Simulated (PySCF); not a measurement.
**triplet SiH2Cl2: levels of theory compared**

Wanted: a comparison of 6 runs (UHF/STO-3G, UB3LYP/6-31G*, UB3LYP/6-311+G**, UBHLYP/6-311+G**, UM06-2X/6-311+G**, UM06-L/6-311+G**) of triplet SiH2Cl2. 

The calculation is run with PySCF 2.14.0.

4 further runs of the same task are left out: 2 that didn't finish, 2 set aside as unsound or not needed.

## (1) Starting point

SiH2Cl2: 5 atoms, total charge 0, spin state triplet. As SMILES of the parent species, `Cl[SiH2]Cl`. The shape is that of a PBE0-D4/def2-TZVP optimisation. That shape belongs to the parent species and isn't relaxed for this state.

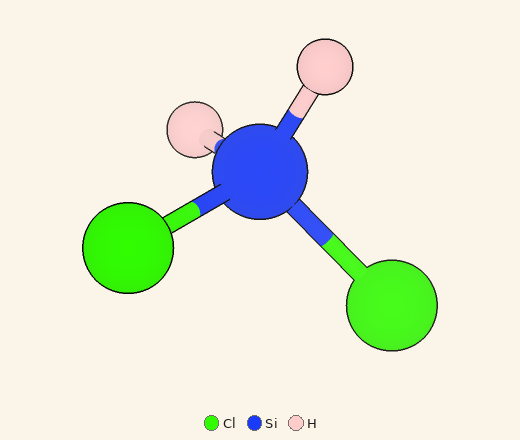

Viewed from a chosen angle; chlorine green, silicon blue, hydrogen pink.

## (2) A single-point energy at UHF/STO-3G (run 1)

The input, calc.py:

```python
from pyscf import gto

mol = gto.M(
    atom='''
Cl      -1.036100      -0.393400       1.609300
Si       0.136800      -0.071700      -0.028900
Cl      -0.799200       1.196800      -1.324000
H        0.352000      -1.362200      -0.711200
H        1.396500       0.556600       0.413400
''',
    spin=2,
    max_memory=1860,
    verbose=3,
    basis='sto-3g',
)

mf = mol.UHF()
mf.conv_tol = 1e-10
mf.kernel()
if not mf.converged:
    mf = mf.newton().run(mf.mo_coeff, mf.mo_occ)

energy = mf.e_tot
print(f'total energy: {energy:.8f} hartree')
```

Run with:

```sh
OMP_NUM_THREADS=1 python calc.py
```

Output:

```text
WARN: HOMO 0.162484152050992 >= LUMO -0.381779035325617

WARN: HOMO -0.028107379755113 >= LUMO -0.138909534287717

WARN: HOMO -0.0170399818402614 >= LUMO -0.108822943120855

WARN: HOMO -0.0253140550785394 >= LUMO -0.0970394562384628

WARN: HOMO -0.0261630506358524 >= LUMO -0.0963531924149973

WARN: HOMO -0.0303875463336908 >= LUMO -0.092561314821728

WARN: HOMO -0.0313700177699556 >= LUMO -0.0937453072114214

WARN: HOMO -0.0319228510734101 >= LUMO -0.0925910192814686

WARN: HOMO -0.0320798735558202 >= LUMO -0.092279168933413

WARN: HOMO -0.0311071439875185 >= LUMO -0.0940801001137797

WARN: HOMO -0.0317822469499726 >= LUMO -0.0929854978357227

WARN: HOMO -0.0316848866003501 >= LUMO -0.0931493252748021

WARN: HOMO -0.0316952682095415 >= LUMO -0.0931264634156244

WARN: HOMO -0.0316952167386504 >= LUMO -0.0931262973474248

WARN: HOMO -0.0316952274331672 >= LUMO -0.0931262674869467

converged SCF energy = -1195.6542821086  <S^2> = 2.0097243  2S+1 = 3.0064759
total energy: -1195.65428211 hartree
```

Run time: 0.97 s. Hardware: 1 thread of Arm Neoverse V1, shared host; peak memory 0.12 GiB.

## (3) A single-point energy at UB3LYP/6-31G(d) (spherical functions) (run 2)

The input, input.py:

```python
from pyscf import gto, dft

mol = gto.M(
    atom=[
    ('Cl', (-1.036100, -0.393400, 1.609300)),
    ('Si', (0.136800, -0.071700, -0.028900)),
    ('Cl', (-0.799200, 1.196800, -1.324000)),
    ('H', (0.352000, -1.362200, -0.711200)),
    ('H', (1.396500, 0.556600, 0.413400)),
],
    spin=2,
    verbose=3,
    basis='6-31g*',
    max_memory=1860,
)

mf = dft.UKS(mol, xc='b3lyp')
mf.conv_tol = 1e-10
mf.grids.level = 5
mf.kernel()
if not mf.converged:
    mf = mf.newton().run(mf.mo_coeff, mf.mo_occ)

e_final = mf.e_tot
print('Final energy', e_final)
```

Run with:

```sh
OMP_NUM_THREADS=1 python input.py
```

Output:

```text
WARN: HOMO -0.0261513829609448 >= LUMO -0.336648614707335

WARN: HOMO -0.0676537544483526 >= LUMO -0.262776037120198

WARN: HOMO -0.0657454916448499 >= LUMO -0.283776105290307

WARN: HOMO -0.0657552739386755 >= LUMO -0.279782781944068

WARN: HOMO -0.0656691797439766 >= LUMO -0.279537180225784

WARN: HOMO -0.0656465044104557 >= LUMO -0.279447847861139

WARN: HOMO -0.0657525406114001 >= LUMO -0.279571027848002

WARN: HOMO -0.0656368667973375 >= LUMO -0.279497240690186

WARN: HOMO -0.065683777121647 >= LUMO -0.279530257457571

WARN: HOMO -0.0656830743474766 >= LUMO -0.279535440331319

WARN: HOMO -0.0656826292917261 >= LUMO -0.279535454233992

WARN: HOMO -0.0656830380593307 >= LUMO -0.279535854667372

WARN: HOMO -0.0656831712450472 >= LUMO -0.279536020932976

WARN: HOMO -0.0656833697705412 >= LUMO -0.279535926150356

WARN: HOMO -0.0656832027758469 >= LUMO -0.27953607280962

WARN: HOMO -0.0656832215229735 >= LUMO -0.279536128144819

WARN: HOMO -0.0656838212439086 >= LUMO -0.279536012717218

WARN: HOMO -0.0656952841438692 >= LUMO -0.27953606038442

WARN: HOMO -0.0657008400268495 >= LUMO -0.279535298247913

WARN: HOMO -0.0656980113696861 >= LUMO -0.279535481510812

WARN: HOMO -0.0656914096338956 >= LUMO -0.279536361318216

WARN: HOMO -0.0656846999280436 >= LUMO -0.279536744685123

WARN: HOMO -0.0656846541656211 >= LUMO -0.279536724503138

WARN: HOMO -0.0656849420583017 >= LUMO -0.279536592836751

converged SCF energy = -1210.90482115509  <S^2> = 2.0030975  2S+1 = 3.0020643
Final energy -1210.904821155089
```

Run time: 29 s. Hardware: 1 thread of Arm Neoverse V1, shared host; peak memory 0.33 GiB.

Runs 3 to 5 aren't shown in full; the table further down has their settings and results.

## (4) A single-point energy at UM06-L/6-311+G(d,p) (run 6)

The input, run.py:

```python
from pyscf import gto, dft

mol = gto.M(
    atom='''
Cl      -1.036100      -0.393400       1.609300
Si       0.136800      -0.071700      -0.028900
Cl      -0.799200       1.196800      -1.324000
H        0.352000      -1.362200      -0.711200
H        1.396500       0.556600       0.413400
''',
    max_memory=1860,
    spin=2,
    basis='6-311+g**',
    verbose=3,
)

ks = dft.UKS(mol)
ks.xc = 'm06-l'
ks.conv_tol = 1e-10
ks.grids.level = 5
ks.kernel()
if not ks.converged:
    ks = ks.newton().run(ks.mo_coeff, ks.mo_occ)

etot = ks.e_tot
print(f'total energy: {etot:.8f} hartree')
```

Run with:

```sh
OMP_NUM_THREADS=1 python run.py
```

Output:

```text
WARN: HOMO -0.0383087444270387 >= LUMO -0.33442953842089

WARN: HOMO -0.0524984513710504 >= LUMO -0.269606051696282

WARN: HOMO -0.0515823907838843 >= LUMO -0.304737018369352

WARN: HOMO -0.0512865695644926 >= LUMO -0.305824249180642

WARN: HOMO -0.0537739292822966 >= LUMO -0.306700065971171

WARN: HOMO -0.0538052329174114 >= LUMO -0.307157088685682

WARN: HOMO -0.0527771650091493 >= LUMO -0.306039421221081

WARN: HOMO -0.0535472081447998 >= LUMO -0.30663011538227

WARN: HOMO -0.0535970664585101 >= LUMO -0.306776242156369

WARN: HOMO -0.0536506282670525 >= LUMO -0.306815507954709

WARN: HOMO -0.0536551782485843 >= LUMO -0.306817121472179

WARN: HOMO -0.0536572862717761 >= LUMO -0.306819172427094

WARN: HOMO -0.0536581526026239 >= LUMO -0.306820004551573

WARN: HOMO -0.0536618526548155 >= LUMO -0.306824602575074

WARN: HOMO -0.053668122063473 >= LUMO -0.306823328468128

WARN: HOMO -0.0536657814794502 >= LUMO -0.306824197959496

WARN: HOMO -0.0536646524935673 >= LUMO -0.306824920899948

WARN: HOMO -0.0536613125506128 >= LUMO -0.306822815648217

WARN: HOMO -0.0536616804414334 >= LUMO -0.306822878110368

converged SCF energy = -1210.93632652048  <S^2> = 2.0031983  2S+1 = 3.0021314
total energy: -1210.93632652 hartree
```

Run time: 99 s. Hardware: 1 thread of Arm Neoverse V1, shared host; peak memory 0.57 GiB.

## (5) The series

| run | level | integration grid | energy (Eh) | dipole moment (D) | HOMO energy (eV) | ⟨S²⟩ | wall time |
| --- | --- | --- | --- | --- | --- | --- | --- |
| 1 | UHF/STO-3G | – | -1195.654282 | 2.64 | -0.86 | 2.010 | 0.97 s |
| 2 | UB3LYP/6-31G* (spherical functions) | 5 | -1210.904821 | 1.09 | -1.79 | 2.003 | 29 s |
| 3 | UB3LYP/6-311+G** | 5 | -1211.006545 | 0.43 | -2.31 | 2.004 | 52 s |
| 4 | UBHLYP/6-311+G** | 5 | -1210.929334 | 0.65 | -2.93 | 2.010 | 55 s |
| 5 | UM06-2X/6-311+G** | 5 | -1210.880824 | 0.65 | -3.10 | 2.007 | 2.3 min |
| 6 | UM06-L/6-311+G** | 5 | -1210.936327 | 0.11 | -1.46 | 2.003 | 99 s |

## (6) Results

| quantity | value |
| --- | --- |
| run 6: total energy | -1210.93633 Eh |
| run 6: dipole moment | 0.11 D |
| run 6: HOMO energy (highest over α and β) | -1.46 eV |
| run 6: ⟨S²⟩ | 2.003 |

In words: The dipole moment (its size) runs from 0.11 D (UM06-L/6-311+G**) to 2.64 D (UHF/STO-3G). The two ends differ in method and basis. Totals of different functionals can't be ranked against each other. In run 1 the basis is minimal, so the values are rough. All runs together took 6.3 min, the longest 2.3 min.
